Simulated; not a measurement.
CH7BOSi (SMILES OCB[SiH3])

The calculation's input:

```
crystal:
  periodic: [false, false, false]
  atoms:
    - {symbol: O, position_ang: [-0.815837, 1.879742, -1.401239]}
    - {symbol: C, position_ang: [-0.395520, 1.119073, -0.290021]}
    - {symbol: B, position_ang: [0.013379, -0.336570, -0.618368]}
    - {symbol: Si, position_ang: [0.639563, -1.584435, 0.836878]}
    - {symbol: H, position_ang: [-1.047003, 2.762990, -1.104068]}
    - {symbol: H, position_ang: [-1.174874, 1.063286, 0.494858]}
    - {symbol: H, position_ang: [0.464190, 1.583468, 0.231091]}
    - {symbol: H, position_ang: [-0.041816, -0.734984, -1.745839]}
    - {symbol: H, position_ang: [0.674596, -0.959585, 2.190123]}
    - {symbol: H, position_ang: [2.010914, -2.079532, 0.524309]}
    - {symbol: H, position_ang: [-0.261993, -2.770552, 0.903075]}
basis:
  gaussian: {orbitals: def2-TZVPP}
hamiltonian: {xc: pbe0, dispersion: d4}
output: {orbitals: {seedname: orbitals}}
```

Launched as:

```sh
dft run in.yaml --threads 2 --pin off --events-out ev --progress --plain --max-ram 4352MiB
```

Geometry: PBE0-D4/def2-TZVP.

Computed with RKS PBE0-D4/def2-TZVPP.

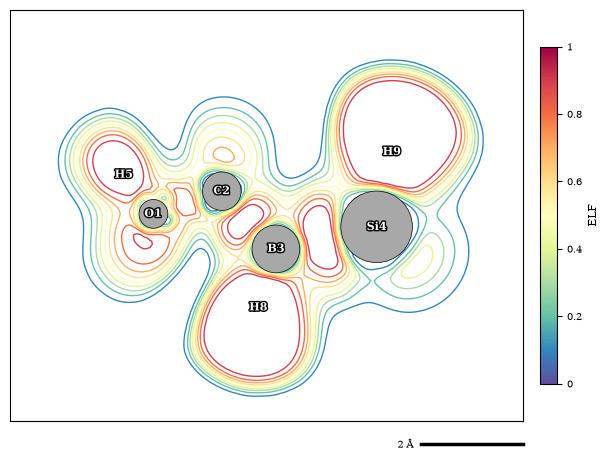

Figure 1. Electron localisation function on the plane of atoms C2, B3 and H8. Grey discs cover the atomic cores.

Q: Describe what can be read from this map.

A: The plane passes through O, C, B, Si and H nuclei. C–O (1.41 Å): the ELF peaks at about 0.90 between the atoms (a shared but strongly polarised pair). C–B (1.55 Å): the ELF peaks at about 1 between the atoms, as expected for a shared electron pair. Si–B (2.02 Å): the ELF peaks at about 1 between the atoms; a shared electron pair. O–H (0.96 Å): the ELF climbs to about 1 towards the hydrogen, as it does in any bond to H: an ordinary covalent bond to hydrogen. B–H (1.20 Å): the ELF climbs to about 1 towards the hydrogen; a covalent bond by its length. The ELF also peaks beside O1, away from the bonds: lone-pair regions.

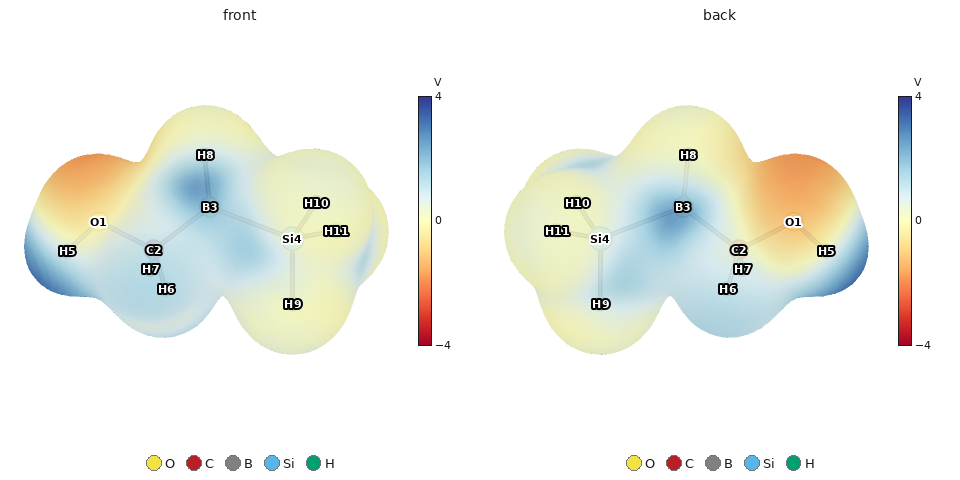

Figure 2. The molecular electrostatic potential painted on the density surface at 0.004 e/bohr³, seen from the front and from behind; red is negative and blue positive.

Q: Describe the electrostatic potential map.

A: The most negative region (about −1.8 V) lies over O1, the most positive (about +3.1 V) over H5. O1 is a likely acceptor of a hydrogen bond.

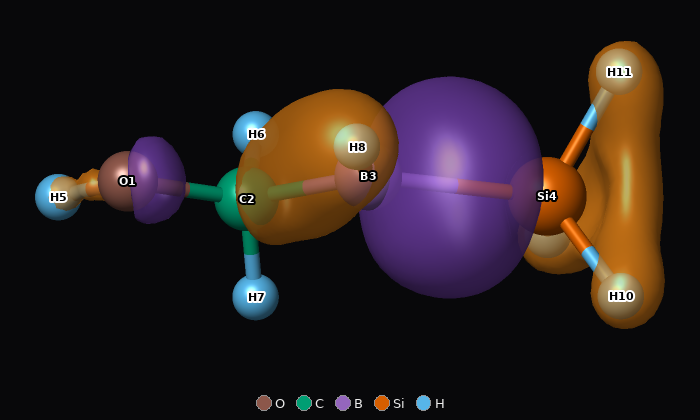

Figure 3. The HOMO−1 at ±0.15 Å⁻³ᐟ² (orange and purple are the two phases), seen from one side.

Q: Where does this orbital lie, and at what energy?

A: By Hirshfeld shares it lies mainly on Si4 (about 35 %), B3 (about 35 %), H8 (about 5 %) and C2 (about 5 %). Its energy is −8.27 eV.

Timing: the PBE0-D4/def2-TZVPP single point behind this (11 atoms in its input) took 3.9 s on 2 threads of Arm Neoverse V1. The host was shared, and the program was a development build.
